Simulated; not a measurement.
# LuBr3: from a guess to a relaxed structure

Aim: relax a trial structure of LuBr3 and see where it ends.

Program: an electronic-structure code. Level of theory: DFT PBE, scalar-relativistic, plane waves, PAW. These are calculated values, not measurements.

## 1. The starting structure

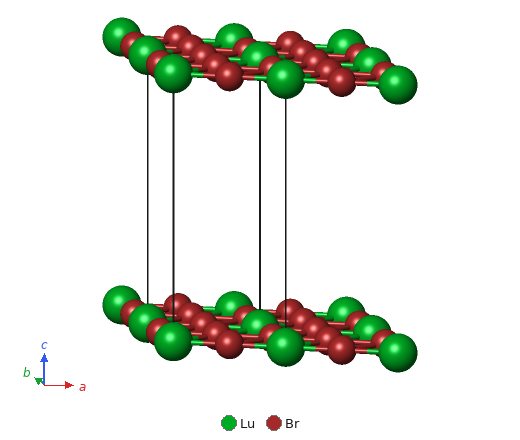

Start, viewed slightly off an axis; lutetium green, bromine red. 2×2×1 cells are drawn. Atoms on the faces are drawn again on the opposite ones.

Coordinates:

```cif
data_structure
_symmetry_space_group_name_H-M 'P6/mmm'
_symmetry_Int_Tables_number 191
_cell_length_a 4.2637
_cell_length_b 4.2637
_cell_length_c 9.8395
_cell_angle_alpha 90.000
_cell_angle_beta 90.000
_cell_angle_gamma 120.000
_cell_volume 154.91
loop_
_atom_site_label
_atom_site_type_symbol
_atom_site_symmetry_multiplicity
_atom_site_Wyckoff_symbol
_atom_site_fract_x
_atom_site_fract_y
_atom_site_fract_z
_atom_site_occupancy
Lu1 Lu 1 a 0.00000 0.00000 0.00000 1
Br1 Br 3 f 0.50000 0.00000 0.00000 1
```

Recipe of the guess: random cell by space group and Wyckoff sites (P6/mmm, No. 191). Its size is a rough estimate.

## 2. Probe: one point on a coarse mesh

input.yaml reads:

```yaml
crystal:
  lattice:
    - [4.26365442, 0.0, 0.0]
    - [-2.13182721, 3.69243304, 0.0]
    - [0.0, 0.0, 9.83953525]
  atoms:
    - { symbol: Lu, position: [0.0, 0.0, 0.0] }
    - { symbol: Br, position: [0.5, 0.0, 0.0] }
    - { symbol: Br, position: [0.0, 0.5, 0.0] }
    - { symbol: Br, position: [0.5, 0.5, 0.0] }
basis:
  ecutwfc: 420
kpoints:
  mp_grid: { grid: [6, 6, 2] }
hamiltonian:
  xc: pbe
scf:
  occupations: { method: gaussian, width: 0.1 }
  lower_state_search: "off"
output:
  forces: true
  stress: true
  eigenvalues: true
```

Command:

```bash
$ dft run input.yaml --threads 1 --pin off --max-ram 2560MiB --backend cpu --events-out ev --progress --plain --runs-dir out
```

Output, shortened:

```text
[...]
SCF converged after 11 iterations
Free energy (F): -23050.074716 eV
[...]
E sigma→0 (E₀):  -23050.061592 eV
Entropy (-TS):   -0.026246 eV (-6.562 meV/atom)
Fermi energy:    5.292758 eV
[...]
--- Forces (eV/Å), atoms counted from 1 ---
  atom   1  Lu     0.00000000     0.00000000     0.00000000
  atom   2  Br     0.00000000     0.00000000     0.00000000
  atom   3  Br    -0.00000000     0.00000000     0.00000000
  atom   4  Br     0.00000000     0.00000000     0.00000000
[...]
--- Stress (GPa, compression-positive) ---
      126.476000       0.000000      -0.000000
        0.000000     126.476000       0.000000
       -0.000000       0.000000      -0.004017
  P = ⅓ Tr σ = 84.3160 GPa (843.160 kbar)
--- Band table (eV; the first three rows and the last of 14) ---
  k-point 0: bands = ["-51.6755", "-24.7037", "-24.7037", "-21.9919", "-21.6257", "-13.4678", "-13.4678", "-12.9614", "-6.2902", "-4.0256", "-4.0256", "-1.3770", "-1.0829", "-1.0829", "-0.5582", "-0.1793", "-0.1592", "-0.1592", "0.9602", "0.9602", "3.5600", "3.7227", "3.7227", "6.3241", [...]
[...]
```

Run time: 2.7 s. Hardware: 1 thread of AMD EPYC 9R45 (Zen 5), shared host; peak memory 0.46 GiB.

Read-out: pressure 84.3 GPa, largest force 0.00 eV/Å, gap on this mesh none (metal). A cheap, loose relaxation comes first.

## 3. Rough relaxation on the coarse mesh

Changes to input.yaml since step 2:

```diff
@@ -23 +23,6 @@
   eigenvalues: true
+relax:
+  adjacent_minimum: "off"
+  f_tol: 0.04
+  max_steps: 70
+  cell: { stress_tol: 0.4 }
```

Command:

```bash
$ dft run input.yaml --threads 1 --pin off --max-ram 2560MiB --backend cpu --events-out ev --progress --plain --runs-dir out
```

Output:

```text
Warning: RAYON_NUM_THREADS=1 ignored (pool sized by the plan → 1); use --threads N
Engine: dft, x86_64-unknown-linux-gnu
Pseudopotentials: kind: paw
Pseudopotential: Lu, paw, valence charge 25, recommended cutoff 420 eV (normal), Lu.paw
Pseudopotential: Br, paw, valence charge 7, recommended cutoff 420 eV (normal), Br.paw
Functional definition: PBE
  parameter kappa = 0.804
  parameter beta = 0.06672455060314922
  exchange = pbe_x(kappa = kappa, mu = beta*pi^2/3)
  correlation = pbe_c(beta = beta)
Crystal: 4 atoms, lattice volume = 154.906 Å³
Basis set: ecut = 420 eV, 3015 PW (Γ), exchange–correlation on 60×60×144 points (8 copies of the dense FFT grid, shifted against one another)
Bands: 28, of which v1, the nominal top of the filled ones, is band 23 counted from 1 (22 counted from 0)
Symmetry: 24 space group operations
Space group: P6/mmm (ITA 191), of the structure as read, at distance tolerance 5.4e-5 Å
k-points: 14 of 72
Non-local potential: Lu, projectors of the file, l = 0: 3, l = 1: 2, l = 2: 2, l = 3: 3
Non-local potential: Br, projectors of the file, l = 0: 2, l = 1: 2, l = 2: 2
PAW form: soft (Blöchl's): semilocal exchange-correlation on the pseudo side does not see the compensation charge
PAW one-centre angular grid: Lu, 590 points (default); XC on 64 Gauss nodes
PAW one-centre angular grid: Br, 110 points (default); XC on 64 Gauss nodes
Initial density: superposition of atomic densities (neutral atoms: chi_scale 0, normalization atom), corrected by the library's trained network
Initial wavefunctions: pseudopotential atomic-orbital guess
Functional: x = pbe(κ = 0.804, μ = 0.2195149727645171), c = pbe(β = 0.06672455060314922)
SCF iter   1: F=—  HF=-23050.224407 eV  |F-HF|=—  |Δ(HF+E_count)|=         —  Δρ=1.72e-2  dr2=4.46e-1  ethr=1.77e-3  ⟨swp⟩=9.2  Hψ=2801  notcnv=0
preconditioner: auto → LDOS  [metal: Δε(μ)=0.083 eV  Ē_g=12.224 eV  σ=0.100 eV  W_gap=0.44  n_scr=36 (ndim 8)  ℏωp=18.9 eV  f_vac=0.562  D(μ)=4.82/eV (n_scr^D=36)  β→1.0]
SCF iter   2: F=—  HF=-23050.079979 eV  |F-HF|=—  |Δ(HF+E_count)|=   1.44e-1  Δρ=5.45e-3  dr2=4.54e-2  ethr=9.69e-4  ⟨swp⟩=3.0  Hψ=1007  notcnv=0  defer=6
SCF iter   3: F=—  HF=-23050.119225 eV  |F-HF|=—  |Δ(HF+E_count)|=   3.92e-2  Δρ=7.49e-3  dr2=6.41e-2  ethr=9.87e-5  ⟨swp⟩=3.2  Hψ=1072  notcnv=0  defer=6  recentre
SCF iter   4: F=—  HF=-23050.081396 eV  |F-HF|=—  |Δ(HF+E_count)|=   3.78e-2  Δρ=3.45e-3  dr2=2.04e-2  ethr=9.87e-5  ⟨swp⟩=3.0  Hψ=1099  notcnv=0  defer=6
SCF iter   5: F=—  HF=-23050.074809 eV  |F-HF|=—  |Δ(HF+E_count)|=   6.59e-3  Δρ=1.01e-3  dr2=3.31e-3  ethr=4.43e-5  ⟨swp⟩=2.3  Hψ=772  notcnv=0  defer=6
SCF iter   6: F=—  HF=-23050.074722 eV  |F-HF|=—  |Δ(HF+E_count)|=   8.68e-5  Δρ=4.62e-4  dr2=6.81e-4  ethr=7.20e-6  ⟨swp⟩=2.0  Hψ=685  notcnv=0  defer=6
SCF iter   7: F=—  HF=-23050.074711 eV  |F-HF|=—  |Δ(HF+E_count)|=   1.15e-5  Δρ=2.67e-4  dr2=2.41e-4  ethr=1.48e-6  ⟨swp⟩=1.9  Hψ=462  notcnv=0  defer=6
SCF iter   8: F=—  HF=-23050.074708 eV  |F-HF|=—  |Δ(HF+E_count)|=   2.08e-6  Δρ=1.17e-4  dr2=3.24e-5  ethr=5.25e-7  ⟨swp⟩=2.4  Hψ=642  notcnv=0  defer=6
SCF iter   9: F=—  HF=-23050.074715 eV  |F-HF|=—  |Δ(HF+E_count)|=   6.50e-6  Δρ=4.17e-5  dr2=4.15e-6  ethr=7.05e-8  ⟨swp⟩=2.1  Hψ=707  notcnv=0  defer=6
SCF iter  10: F=—  HF=-23050.074715 eV  |F-HF|=—  |Δ(HF+E_count)|=   5.46e-7  Δρ=7.46e-6  dr2=6.34e-8  ethr=2.17e-10  ⟨swp⟩=12.1  Hψ=3199  notcnv=0
SCF iter  11: F=-23050.074716 eV  HF=-23050.074716 eV  |F-HF|=4.86e-9  |Δ(HF+E_count)|=   4.73e-8  Δρ=1.90e-6  dr2=6.67e-9  ethr=1.38e-10  ⟨swp⟩=6.8  Hψ=2043  notcnv=0
SCF 1 converged in 11 iterations: F = -23050.074716 eV  dr2 = 6.67e-9
relax step   1: F+E_penalty+E_count = -23050.07471554 eV  Δ(F+E_penalty+E_count) = +0.000e0 eV  max|allowed force component| = 1.578e-30 eV/Å  Δτ_max = 0.0000 Å  P = +84.316 GPa  Ω = 154.906 Å³  (11 SCF iters, dr2 threshold 1.00e-7 eV, accepted)
[... from here on, the SCF cycles and remarks between the steps are left out ...]
relax step   2: F+E_penalty+E_count = -23060.37951366 eV  Δ(F+E_penalty+E_count) = -1.030e1 eV  max|allowed force component| = 4.832e-30 eV/Å  Δτ_max = 0.0000 Å  P = +59.092 GPa  Ω = 170.378 Å³  energy of the carried Pulay correction = -1.039e-2 eV  (9 SCF iters, dr2 threshold 4.00e-7 eV, accepted)
relax step   3: F+E_penalty+E_count = -23067.83594139 eV  Δ(F+E_penalty+E_count) = -7.456e0 eV  max|allowed force component| = 1.150e-30 eV/Å  Δτ_max = 0.0000 Å  P = +40.202 GPa  Ω = 186.587 Å³  energy of the carried Pulay correction = -2.042e-2 eV  (10 SCF iters, dr2 threshold 4.00e-7 eV, accepted)
relax step   4: F+E_penalty+E_count = -23073.05483196 eV  Δ(F+E_penalty+E_count) = -5.219e0 eV  max|allowed force component| = 5.226e-30 eV/Å  Δτ_max = 0.0000 Å  P = +27.477 GPa  Ω = 203.529 Å³  energy of the carried Pulay correction = -3.009e-2 eV  (9 SCF iters, dr2 threshold 4.00e-7 eV, accepted)
relax step   5: F+E_penalty+E_count = -23076.93920891 eV  Δ(F+E_penalty+E_count) = -3.884e0 eV  max|allowed force component| = 4.207e-30 eV/Å  Δτ_max = 0.0000 Å  P = +18.670 GPa  Ω = 221.213 Å³  energy of the carried Pulay correction = -3.954e-2 eV  (8 SCF iters, dr2 threshold 4.00e-7 eV, accepted)
relax step   6: F+E_penalty+E_count = -23079.59866265 eV  Δ(F+E_penalty+E_count) = -2.659e0 eV  max|allowed force component| = 1.605e-29 eV/Å  Δτ_max = 0.0000 Å  P = +11.789 GPa  Ω = 237.944 Å³  energy of the carried Pulay correction = -4.823e-2 eV  (11 SCF iters, dr2 threshold 4.00e-7 eV, accepted)
relax step   7: F+E_penalty+E_count = -23081.23796074 eV  Δ(F+E_penalty+E_count) = -1.639e0 eV  max|allowed force component| = 2.662e-30 eV/Å  Δτ_max = 0.0000 Å  P = +6.384 GPa  Ω = 249.540 Å³  energy of the carried Pulay correction = -5.527e-2 eV  (11 SCF iters, dr2 threshold 4.00e-7 eV, accepted)
relax step   8: F+E_penalty+E_count = -23081.98923823 eV  Δ(F+E_penalty+E_count) = -7.513e-1 eV  max|allowed force component| = 1.749e-29 eV/Å  Δτ_max = 0.0000 Å  P = +1.712 GPa  Ω = 262.523 Å³  energy of the carried Pulay correction = -6.234e-2 eV  (11 SCF iters, dr2 threshold 4.00e-7 eV, accepted)
relax step   9: F+E_penalty+E_count = -23082.12650289 eV  Δ(F+E_penalty+E_count) = -1.373e-1 eV  max|allowed force component| = 3.944e-30 eV/Å  Δτ_max = 0.0000 Å  P = -0.113 GPa  Ω = 257.396 Å³  energy of the carried Pulay correction = -6.284e-2 eV  (8 SCF iters, dr2 threshold 4.00e-7 eV, accepted)
relax step  10: F+E_penalty+E_count = -23082.18297790 eV  Δ(F+E_penalty+E_count) = -5.648e-2 eV  max|allowed force component| = 1.663e-29 eV/Å  Δτ_max = 0.0000 Å  P = -0.056 GPa  Ω = 243.548 Å³  energy of the carried Pulay correction = -5.925e-2 eV  (8 SCF iters, dr2 threshold 4.00e-7 eV, accepted)
relax step  11: F+E_penalty+E_count = -23082.23201610 eV  Δ(F+E_penalty+E_count) = -4.904e-2 eV  max|allowed force component| = 2.209e-29 eV/Å  Δτ_max = 0.0000 Å  P = +0.080 GPa  Ω = 229.197 Å³  energy of the carried Pulay correction = -5.500e-2 eV  (7 SCF iters, dr2 threshold 4.00e-7 eV, accepted)
relax step  12: F+E_penalty+E_count = -23082.27884557 eV  Δ(F+E_penalty+E_count) = -4.683e-2 eV  max|allowed force component| = 1.062e-29 eV/Å  Δτ_max = 0.0000 Å  P = -0.161 GPa  Ω = 215.842 Å³  energy of the carried Pulay correction = -5.082e-2 eV  (8 SCF iters, dr2 threshold 4.00e-7 eV, accepted)
relax step  13: F+E_penalty+E_count = -23082.32730341 eV  Δ(F+E_penalty+E_count) = -4.846e-2 eV  max|allowed force component| = 1.313e-29 eV/Å  Δτ_max = 0.0000 Å  P = -0.260 GPa  Ω = 202.002 Å³  energy of the carried Pulay correction = -4.582e-2 eV  (7 SCF iters, dr2 threshold 4.00e-7 eV, accepted)
relax step  14: F+E_penalty+E_count = -23082.38812216 eV  Δ(F+E_penalty+E_count) = -6.082e-2 eV  max|allowed force component| = 8.875e-30 eV/Å  Δτ_max = 0.0000 Å  P = -0.399 GPa  Ω = 187.967 Å³  energy of the carried Pulay correction = -4.015e-2 eV  (7 SCF iters, dr2 threshold 4.00e-7 eV, accepted)
relax step  15: F+E_penalty+E_count = -23082.46991934 eV  Δ(F+E_penalty+E_count) = -8.180e-2 eV  max|allowed force component| = 1.561e-30 eV/Å  Δτ_max = 0.0000 Å  P = -0.622 GPa  Ω = 173.827 Å³  energy of the carried Pulay correction = -3.378e-2 eV  (7 SCF iters, dr2 threshold 4.00e-7 eV, accepted)
relax step  16: F+E_penalty+E_count = -23082.59156463 eV  Δ(F+E_penalty+E_count) = -1.216e-1 eV  max|allowed force component| = 2.202e-30 eV/Å  Δτ_max = 0.0000 Å  P = -0.891 GPa  Ω = 159.558 Å³  energy of the carried Pulay correction = -2.658e-2 eV  (9 SCF iters, dr2 threshold 4.00e-7 eV, accepted)
relax step  17: F+E_penalty+E_count = -23082.75969346 eV  Δ(F+E_penalty+E_count) = -1.681e-1 eV  max|allowed force component| = 2.235e-30 eV/Å  Δτ_max = 0.0000 Å  P = -1.164 GPa  Ω = 145.218 Å³  energy of the carried Pulay correction = -1.850e-2 eV  (8 SCF iters, dr2 threshold 4.00e-7 eV, accepted)
relax step  18: F+E_penalty+E_count = -23082.95522969 eV  Δ(F+E_penalty+E_count) = -1.955e-1 eV  max|allowed force component| = 1.430e-30 eV/Å  Δτ_max = 0.0000 Å  P = -1.232 GPa  Ω = 130.850 Å³  energy of the carried Pulay correction = -9.423e-3 eV  (12 SCF iters, dr2 threshold 4.00e-7 eV, accepted)
relax step  19: F+E_penalty+E_count = -23083.03734083 eV  Δ(F+E_penalty+E_count) = -8.211e-2 eV  max|allowed force component| = 3.221e-30 eV/Å  Δτ_max = 0.0000 Å  P = +0.259 GPa  Ω = 116.037 Å³  energy of the carried Pulay correction = +1.198e-3 eV  (6 SCF iters, dr2 threshold 4.00e-7 eV, accepted)
relax step  20: F+E_penalty+E_count = -23083.03986176 eV  Δ(F+E_penalty+E_count) = -2.521e-3 eV  max|allowed force component| = 3.681e-30 eV/Å  Δτ_max = 0.0000 Å  P = +0.100 GPa  Ω = 121.473 Å³  energy of the carried Pulay correction = -2.619e-3 eV  (6 SCF iters, dr2 threshold 4.00e-7 eV, accepted)
relax step  21: F+E_penalty+E_count = -23083.04888179 eV  Δ(F+E_penalty+E_count) = -9.020e-3 eV  max|allowed force component| = 1.857e-30 eV/Å  Δτ_max = 0.0000 Å  P = -0.215 GPa  Ω = 119.453 Å³  energy of the carried Pulay correction = -1.329e-3 eV  (6 SCF iters, dr2 threshold 4.00e-7 eV, accepted)
relax step  22: F+E_penalty+E_count = -23083.81629656 eV  Δ(F+E_penalty+E_count) = -7.674e-1 eV  max|allowed force component| = 1.841e-30 eV/Å  Δτ_max = 0.0000 Å  P = +5.757 GPa  Ω = 119.453 Å³  stress off target by 8.64e0 GPa  SCF on the basis re-selected at this cell (its energy is not comparable with the rows above)  (7 SCF iters)
relax step  23: F+E_penalty+E_count = -23084.09443068 eV  Δ(F+E_penalty+E_count) = -2.781e-1 eV  max|allowed force component| = 6.311e-30 eV/Å  Δτ_max = 0.0000 Å  P = +1.265 GPa  Ω = 129.012 Å³  energy of the carried Pulay correction = -1.225e-3 eV  (8 SCF iters, dr2 threshold 4.00e-7 eV, accepted)
relax step  24: F+E_penalty+E_count = -23084.11060025 eV  Δ(F+E_penalty+E_count) = -1.617e-2 eV  max|allowed force component| = 6.311e-30 eV/Å  Δτ_max = 0.0000 Å  P = -0.542 GPa  Ω = 133.913 Å³  energy of the carried Pulay correction = -1.822e-3 eV  (7 SCF iters, dr2 threshold 4.00e-7 eV, accepted)
relax step  25: F+E_penalty+E_count = -23084.11539428 eV  Δ(F+E_penalty+E_count) = -4.794e-3 eV  max|allowed force component| = 2.761e-30 eV/Å  Δτ_max = 0.0000 Å  P = -0.040 GPa  Ω = 132.409 Å³  energy of the carried Pulay correction = -1.642e-3 eV  (5 SCF iters, dr2 threshold 4.00e-7 eV, accepted)
relax step  26: F+E_penalty+E_count = -23084.11725024 eV  Δ(F+E_penalty+E_count) = -1.856e-3 eV  max|allowed force component| = 3.418e-30 eV/Å  Δτ_max = 0.0000 Å  P = -0.035 GPa  Ω = 132.409 Å³  stress off target by 5.28e-2 GPa  SCF on the basis re-selected at this cell (its energy is not comparable with the rows above)  (5 SCF iters)
basis re-selected at this cell: Δ(F+E_penalty+E_count) = -1.856e-3 eV, ΔP = +0.005 GPa vs the last step (what re-selecting the basis moved, of the pressure what is left beyond the Pulay correction that the steps carried, after the strain that the cell walked since its last selection, with what the two solves' SCF thresholds leave and, on support functions, any second-order correction that the steps lacked; it is no measure of the basis error at this ecutwfc). The dense FFT grid was sized anew with the basis: this SCF ran on 45×45×27 points, the steps before it on 40×40×27, so part of this shift can come from that change (see relax.cell in the input reference). This SCF's stress stands 5.28e-2 GPa from its target on what of the cell is left free (relax.cell.stress_tol is 4.00e-1 GPa) and its largest allowed force component is 3.42e-30 eV/Å (relax.f_tol is 4.00e-2 eV/Å): within both
SCF converged after 5 iterations
Free energy (F): -23084.117250 eV
Harris-Foulkes:  -23084.117250 eV  (|F-HF|=7.09e-10)
Internal energy: -23084.100570 eV  (E = F + TS)
E sigma→0 (E₀):  -23084.108910 eV
Entropy (-TS):   -0.016680 eV (-4.170 meV/atom)
Fermi energy:    5.223347 eV
--- Per-component energies (eV) ---
  E_band       = -267.533299
  E_kinetic    = 810.386400
  E_local      = -9482.866563  (includes V_loc(G=0)·N_el)
  E_nonlocal   = 788.764886
  E_hartree    = 3929.385274
  E_xc         = -1007.337673
  E_vxc        = -563.330041  (∫ρ·V_xc dr)
  E_paw        = -14113.364558  (= ΣΔE_a)
  E_vpaw       = 320.742013  (= ΣTr[D̂ρ^β])
  E_aug_tail   = 0.000027  (compensation charges beyond the density's cutoff)
  E_ewald      = -4009.068363
  E_smearing   = -0.016680  (= −TS)
  E_closure    = -0.000000  (closes the sum)
  Σ components = -23084.117250   (vs F -23084.117250, Δ=0.00e0)
--- Forces (eV/Å), atoms counted from 1 ---
  atom   1  Lu     0.00000000     0.00000000     0.00000000
  atom   2  Br     0.00000000     0.00000000     0.00000000
  atom   3  Br     0.00000000     0.00000000     0.00000000
  atom   4  Br    -0.00000000    -0.00000000     0.00000000
  max |Σ_I F_I| component: 3.16e-30 eV/Å
--- Stress (GPa, compression-positive) ---
       -0.052766       0.000000       0.000000
        0.000000      -0.052766      -0.000000
        0.000000      -0.000000       0.000845
  P = ⅓ Tr σ = -0.0349 GPa (-0.349 kbar)
--- Band table (eV; the first three rows and the last of 14) ---
  k-point 0: bands = ["-52.2954", "-22.9227", "-22.9227", "-22.7791", "-10.4174", "-9.0025", "-9.0025", "-0.9970", "-0.9945", "-0.9945", "-0.9921", "-0.9881", "-0.9881", "-0.9638", "-0.1275", "0.5676", "0.5676", "2.6411", "3.9457", "3.9457", "4.1260", "4.2491", "5.5514", "5.5514", "7.1300", "7.4420", "7.4420", "8.0362"]
[... 3 lines left out ...]
--- Relaxed structure (24 steps of the walk, 24 accepted, 2 SCFs on fresh bases) ---
  F+E_penalty+E_count = -23084.11725024 eV   max|allowed force component| = 3.418e-30 eV/Å   (the final SCF, on the basis selected at the relaxed cell)
  cell:  # Å, volume = 132.4094 Å³
    - [6.154116719769877, 1.4703609995091916e-32, 1.0193143844084515e-33]
    - [-3.0770583598849384, 5.3296214171752725, -9.99767892563937e-18]
    - [2.352343513135747e-33, -2.664165148895476e-17, 4.0369824262609]
  atoms:
    - { symbol: Lu, position: [3.2176229264110216e-35, 5.513777986785665e-35, -1.4959632823771065e-48] }
    - { symbol: Br, position: [0.5, 3.8773811313734014e-35, -1.4539840022901544e-48] }
    - { symbol: Br, position: [-2.7755575615628914e-17, 0.49999999999999994, 1.925929944387236e-34] }
    - { symbol: Br, position: [0.5, 0.49999999999999994, 1.925929944387236e-34] }
```

Run time: 60 s. Hardware: 1 thread of AMD EPYC 9R45 (Zen 5), shared host; peak memory 0.49 GiB.

Relaxation path:

```csv
step,E - E(step 1) (eV/cell),largest force component (eV/Å),pressure (GPa),volume (Å³)
1,0.0000,0.0000,84.32,154.91
2,-10.3048,0.0000,59.09,170.38
3,-17.7612,0.0000,40.20,186.59
4,-22.9801,0.0000,27.48,203.53
5,-26.8645,0.0000,18.67,221.21
6,-29.5239,0.0000,11.79,237.94
7,-31.1632,0.0000,6.38,249.54
8,-31.9145,0.0000,1.71,262.52
9,-32.0518,0.0000,-0.11,257.40
10,-32.1083,0.0000,-0.06,243.55
11,-32.1573,0.0000,0.08,229.20
12,-32.2041,0.0000,-0.16,215.84
13,-32.2526,0.0000,-0.26,202.00
14,-32.3134,0.0000,-0.40,187.97
15,-32.3952,0.0000,-0.62,173.83
16,-32.5168,0.0000,-0.89,159.56
17,-32.6850,0.0000,-1.16,145.22
18,-32.8805,0.0000,-1.23,130.85
19,-32.9626,0.0000,0.26,116.04
20,-32.9651,0.0000,0.10,121.47
21,-32.9742,0.0000,-0.22,119.45
22,-33.7416,0.0000,5.76,119.45
23,-34.0197,0.0000,1.27,129.01
24,-34.0359,0.0000,-0.54,133.91
25,-34.0407,0.0000,-0.04,132.41
26,-34.0425,0.0000,-0.03,132.41
```

Step 1 is the start. Steps 22, 26 each repeat the geometry before them on a plane-wave basis chosen anew, so the energy can jump there without any move.

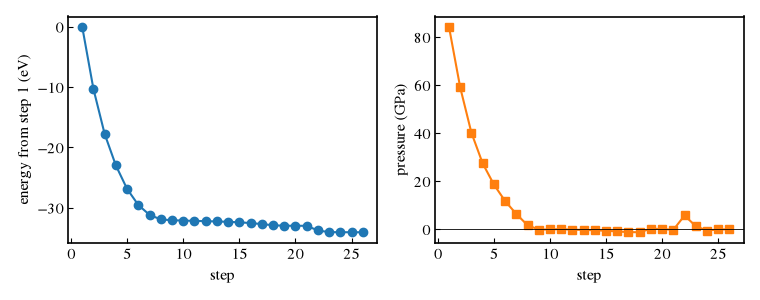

Energy and pressure along the relaxation.

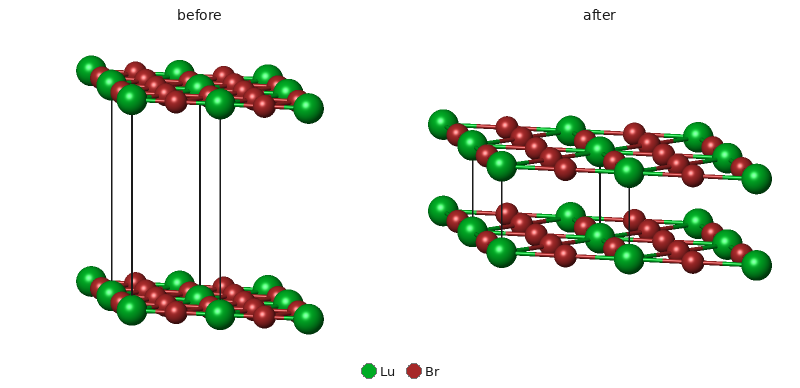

Before and after, at one scale.

|  | before | after | change |
| --- | --- | --- | --- |
| a (Å) | 4.264 | 6.154 | +44.3 % |
| b (Å) | 4.264 | 6.154 | +44.3 % |
| c (Å) | 9.840 | 4.037 | -59.0 % |
| volume (Å³/atom) | 38.73 | 33.10 | -14.5 % |
| shortest distance (Å) | 2.132 | 3.077 | +44.3 % |
| space group (0.01 Å) | P6/mmm | P6/mmm | same |

The run keeps the 24 symmetry operations of the start, so it could not have lowered the symmetry.

(Continued in part 2 of 2.)
